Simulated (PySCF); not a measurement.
# 1-hexen-3-yne: a tour of settings

Aim: see how 1-hexen-3-yne (`C=CC#CCC`) answers to the choice of functional, basis, grid and SCF options, and what happens with inputs that are wrong on purpose.

The runs use PySCF 2.14.0, with density-fitted response routines of our own; the level of theory stands in each step. All values are computed, except where a source is named. Atoms count from 0, in the outputs and in this text.

## Step 1: Starting geometry

14 atoms, charge 0, multiplicity 1; geometry from: GFN2-xTB.

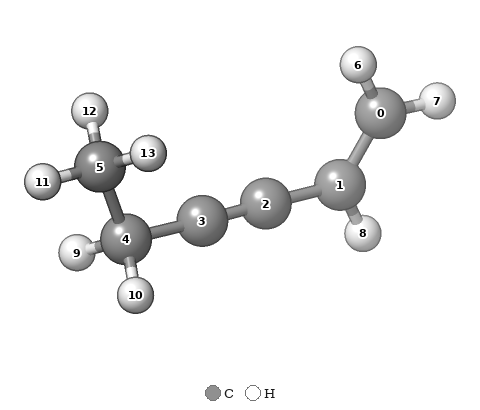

The starting geometry (carbon grey, hydrogen white), atoms numbered.

## Step 2: TDDFT and polarisability: revPBE/def2-SVPD

Job settings and geometry (Å):

```
{"job": {"kind": "uv", "xc": "revPBE", "basis": "def2-SVPD", "nstates": 1, "ntriplets": 5, "tda": true}, "charge": 0, "multiplicity": 1}
C      2.907630     1.040206     0.143476
C      2.373196    -0.117233    -0.229492
C      0.993161    -0.398361    -0.149934
C     -0.179959    -0.661294    -0.091909
C     -1.599210    -0.936992    -0.003670
C     -2.365716     0.258408     0.563555
H      2.301460     1.840926     0.533685
H      3.965999     1.223311     0.070981
H      2.989029    -0.918725    -0.621265
H     -1.973717    -1.180304    -1.003072
H     -1.749936    -1.813776     0.634295
H     -3.428058     0.031536     0.622466
H     -2.230162     1.130910    -0.071686
H     -2.004394     0.500915     1.560489
```

Level: TDA revPBE/def2-SVPD, vertical, gas phase, core orbitals frozen in the response.

The run is started by

```console
OMP_NUM_THREADS=1 python probes_run.py task.json out
```

This one command runs all jobs of the session in turn.

What it wrote:

```text
coarse grid: 11480 points
cycle   1  E = -233.0218361408  dE =  4.796e-01  |g| = 5.210e-01  |ddm| = 1.060e+01
cycle   2  E = -232.9704868173  dE =  5.135e-02  |g| = 6.699e-01  |ddm| = 3.770e+00
cycle   3  E = -233.1019620250  dE = -1.315e-01  |g| = 7.682e-02  |ddm| = 1.806e+00
cycle   4  E = -233.1021956569  dE = -2.336e-04  |g| = 7.052e-02  |ddm| = 5.014e-01
cycle   5  E = -233.1033886505  dE = -1.193e-03  |g| = 1.849e-02  |ddm| = 1.175e-01
cycle   6  E = -233.1034736900  dE = -8.504e-05  |g| = 5.549e-03  |ddm| = 4.374e-02
cycle   7  E = -233.1034806317  dE = -6.942e-06  |g| = 2.404e-03  |ddm| = 1.571e-02
final grid: 110224 points
cycle   8  E = -233.1445437129  dE = -1.859e-05  |g| = 1.326e-02  |ddm| = 2.206e-01
cycle   9  E = -233.1444022815  dE =  1.414e-04  |g| = 2.578e-02  |ddm| = 5.637e-02
cycle  10  E = -233.1445800652  dE = -1.778e-04  |g| = 6.129e-03  |ddm| = 4.321e-02
cycle  11  E = -233.1445917141  dE = -1.165e-05  |g| = 9.056e-04  |ddm| = 9.872e-03
cycle  12  E = -233.1445918849  dE = -1.708e-07  |g| = 4.392e-04  |ddm| = 1.830e-03
cycle  13  E = -233.1445919333  dE = -4.840e-08  |g| = 8.954e-05  |ddm| = 9.055e-04
cycle  14  E = -233.1445919354  dE = -2.096e-09  |g| = 1.723e-05  |ddm| = 2.666e-04
cycle  15  E = -233.1445919354  dE = -8.021e-11  |g| = 4.345e-06  |ddm| = 6.382e-05
converged SCF energy = -233.1445919354

Static polarisability (au): isotropic 79.261, principal 51.320 65.410 121.053

Singlet excitations
state   eV       nm        f      main configurations
  1   4.7510    261.0   0.00004   H-1->L 1.00

Triplet excitations (Tamm-Dancoff, eV): 3.3830 4.5102 5.4936 5.5194 5.7568
```

It took 23 s on 1 thread of Intel Xeon Platinum 8488C, shared host.

Frontier orbitals and where they lie:

```
orbital     eV                       atoms
 HOMO−3  -8.85  C5 32 %, C4 16 %, H12 13 %
 HOMO−2  -7.94   C1 31 %, C2 23 %, C0 18 %
 HOMO−1  -6.20    C2 38 %, C3 37 %, C1 6 %
   HOMO  -5.62   C3 26 %, C0 23 %, C2 22 %
   LUMO  -1.49   C0 32 %, C1 25 %, C3 14 %
 LUMO+1  -0.01   C5 19 %, C4 17 %, C3 11 %
 LUMO+2   0.24   C3 17 %, C0 15 %, C1 15 %
```

Further results of this job:

```
           property  computed
  dipole moment (D)      0.74
polarisability (Å³)     11.75
 HOMO–LUMO gap (eV)      4.13
      −ε(HOMO) (eV)      5.62
```

## Step 3: J couplings: KT2/pcSseg-1

Settings changed since step 2:

```diff
@@ -1,2 +1,2 @@
-{"job": {"kind": "uv", "xc": "revPBE", "basis": "def2-SVPD", "nstates": 1, "ntriplets": 5, "tda": true}, "charge": 0, "multiplicity": 1}
+{"job": {"kind": "j", "xc": "KT2", "basis": "pcSseg-1", "scf": {"conv": 0.1, "max_cycle": 99}}, "charge": 0, "multiplicity": 1}
 C      2.907630     1.040206     0.143476
```

With the program's defaults for keys left out, this is: KT2/pcSseg-1 indirect spin-spin coupling, non-relativistic, gas phase.

What it wrote:

```text
final grid: 110224 points
cycle   1  E = -237.4261871755  dE =  5.704e-01  |g| = 5.238e-01  |ddm| = 3.672e+00
cycle   2  E = -237.3901996857  dE =  3.599e-02  |g| = 6.350e-01  |ddm| = 1.315e+00
cycle   3  E = -237.5047704903  dE = -1.146e-01  |g| = 6.216e-02  |ddm| = 8.282e-01
cycle   4  E = -237.5052031554  dE = -4.327e-04  |g| = 4.495e-02  |ddm| = 8.716e-02
converged SCF energy = -237.5052031554

Indirect spin-spin couplings (Hz)
  i      j    bonds     total        FC       PSO       DSO        SD
  0 C    1 C    1     80.799    88.865    -8.204     0.138         -
  0 C    2 C    2     -5.527    -5.566     0.080    -0.041         -
  0 C    3 C    3      7.200     7.922    -0.645    -0.078         -
  0 C    4 C    4     -1.928    -1.889     0.006    -0.046         -
  0 C    5 C    5      1.744     1.758     0.005    -0.019         -
  0 C    6 H    1    160.127   159.001     0.566     0.560         -
  0 C    7 H    1    160.333   159.154     0.654     0.526         -
  0 C    8 H    2     -5.482    -3.903    -0.985    -0.594         -
  0 C    9 H    5      3.724     3.797     0.120    -0.193         -
  0 C   10 H    5      3.724     3.797     0.120    -0.193         -
  0 C   11 H    6      0.199     0.258     0.108    -0.166         -
  0 C   12 H    6     -0.236    -0.189    -0.031    -0.016         -
  0 C   13 H    6     -0.236    -0.189    -0.031    -0.016         -
  1 C    2 C    1     89.723    92.074    -2.572     0.221         -
  1 C    3 C    2      4.741     4.988    -0.122    -0.125         -
  1 C    4 C    3      2.137     2.141     0.057    -0.061         -
  1 C    5 C    4     -1.357    -1.343     0.021    -0.036         -
  1 C    6 H    2     -4.798    -3.129    -1.128    -0.542         -
  1 C    7 H    2     -2.932    -1.276    -1.105    -0.551         -
  1 C    8 H    1    163.027   161.587     0.649     0.791         -
  1 C    9 H    4     -3.298    -3.237     0.146    -0.207         -
  1 C   10 H    4     -3.297    -3.236     0.146    -0.207         -
  2 C    3 C    1    177.357   172.375     4.821     0.161         -
  2 C    4 C    2      5.717     6.064    -0.225    -0.122         -
  2 C    5 C    3      3.711     3.796    -0.035    -0.051         -
  2 C    6 H    3      8.954     8.942    -0.038     0.050         -
  2 C    7 H    3     14.865    14.959     0.394    -0.488         -
  2 C    8 H    2     -1.886    -1.520    -0.121    -0.246         -
  2 C    9 H    3      6.276     6.080     0.577    -0.381         -
  2 C   10 H    3      6.276     6.081     0.575    -0.380         -
  2 C   11 H    4      1.285     1.274     0.368    -0.357         -
  2 C   12 H    4     -0.503    -0.433     0.018    -0.087         -
  2 C   13 H    4     -0.503    -0.432     0.016    -0.087         -
  3 C    4 C    1     68.613    70.098    -1.701     0.216         -
  3 C    5 C    2     -4.775    -4.672    -0.118     0.015         -
  3 C    6 H    4     -2.501    -2.256    -0.138    -0.107         -
  3 C    7 H    4     -0.684    -0.570     0.259    -0.373         -
  3 C    8 H    3      6.177     5.793     0.789    -0.405         -
  3 C    9 H    2    -11.689   -11.549    -0.032    -0.108         -
  3 C   10 H    2    -11.646   -11.507    -0.030    -0.109         -
  3 C   11 H    3     11.991    12.042     0.367    -0.418         -
  3 C   12 H    3      2.515     2.481    -0.038     0.072         -
  3 C   13 H    3      2.536     2.502    -0.038     0.073         -
  4 C    5 C    1     37.091    36.872     0.051     0.167         -
  4 C    6 H    5      0.667     0.710     0.045    -0.087         -
  4 C    7 H    5      0.628     0.680     0.169    -0.220         -
  4 C    8 H    4     -1.443    -1.408     0.187    -0.222         -
  4 C    9 H    1    148.906   147.076     1.036     0.795         -
  4 C   10 H    1    148.963   147.134     1.035     0.795         -
  4 C   11 H    2     -1.842    -1.840     0.207    -0.209         -
  4 C   12 H    2     -4.088    -4.103     0.219    -0.205         -
  4 C   13 H    2     -4.090    -4.104     0.219    -0.204         -
  5 C    6 H    6     -0.241    -0.240    -0.037     0.036         -
  5 C    8 H    5      2.509     2.549     0.164    -0.204         -
  5 C    9 H    2     -4.407    -4.410     0.249    -0.245         -
  5 C   10 H    2     -4.399    -4.402     0.248    -0.245         -
  5 C   11 H    1    133.279   131.412     1.300     0.566         -
  5 C   12 H    1    137.638   135.844     1.202     0.592         -
  5 C   13 H    1    137.675   135.882     1.202     0.592         -
  6 H    7 H    2     -2.107    -1.940     3.527    -3.694         -
  6 H    8 H    3     16.284    17.184     2.509    -3.409         -
  6 H    9 H    6     -1.873    -1.726     0.435    -0.582         -
  6 H   10 H    6     -1.869    -1.722     0.436    -0.583         -
  7 H    8 H    3      9.531     9.968     0.404    -0.841         -
  7 H    9 H    6     -1.861    -1.687     0.641    -0.815         -
  7 H   10 H    6     -1.855    -1.681     0.641    -0.815         -
  8 H    9 H    5      1.795     1.937     0.512    -0.653         -
  8 H   10 H    5      1.809     1.949     0.511    -0.652         -
  8 H   11 H    6      0.226     0.383     0.717    -0.874         -
  8 H   12 H    6     -0.351    -0.203     0.570    -0.719         -
  8 H   13 H    6     -0.351    -0.202     0.569    -0.718         -
  9 H   10 H    2    -16.854   -16.783     2.336    -2.407         -
  9 H   11 H    3      2.162     2.270     0.512    -0.621         -
  9 H   12 H    3      2.377     2.492     0.502    -0.617         -
  9 H   13 H    3     13.032    13.456     2.525    -2.949         -
 10 H   11 H    3      2.183     2.290     0.509    -0.617         -
 10 H   12 H    3     13.028    13.453     2.524    -2.949         -
 10 H   13 H    3      2.353     2.469     0.506    -0.622         -
 11 H   12 H    2    -13.128   -12.937     2.639    -2.830         -
 11 H   13 H    2    -13.106   -12.914     2.641    -2.833         -
 12 H   13 H    2    -13.405   -13.256     2.559    -2.709         -
```

Run time: 8.7 s. Hardware: 1 thread of Intel Xeon Platinum 8488C, shared host.

A normal end doesn't make this result sound: the SCF threshold of 0.1 Eh is far too loose.

## Step 4: Ultraviolet spectrum: PBE00/cc-pVDZ

Settings changed since step 3:

```diff
@@ -1,2 +1,2 @@
-{"job": {"kind": "j", "xc": "KT2", "basis": "pcSseg-1", "scf": {"conv": 0.1, "max_cycle": 99}}, "charge": 0, "multiplicity": 1}
+{"job": {"kind": "uv", "xc": "PBE00", "basis": "cc-pVDZ", "nstates": 1, "ntriplets": 5, "tda": false, "scf": {"max_cycle": 5, "level_shift": 0.9}}, "charge": 0, "multiplicity": 1}
 C      2.907630     1.040206     0.143476
```

With the program's defaults for keys left out, this is: PBE00/cc-pVDZ.

What it wrote:

```text
KeyError: "LibXCFunctional: name 'PBE00' not found."
```

It took 0.15 s on 1 thread of Intel Xeon Platinum 8488C, shared host.

Why it failed: No functional is called PBE00: the name is misspelt. Cure: type the name correctly.

(Part 1 of 2 ends here.)
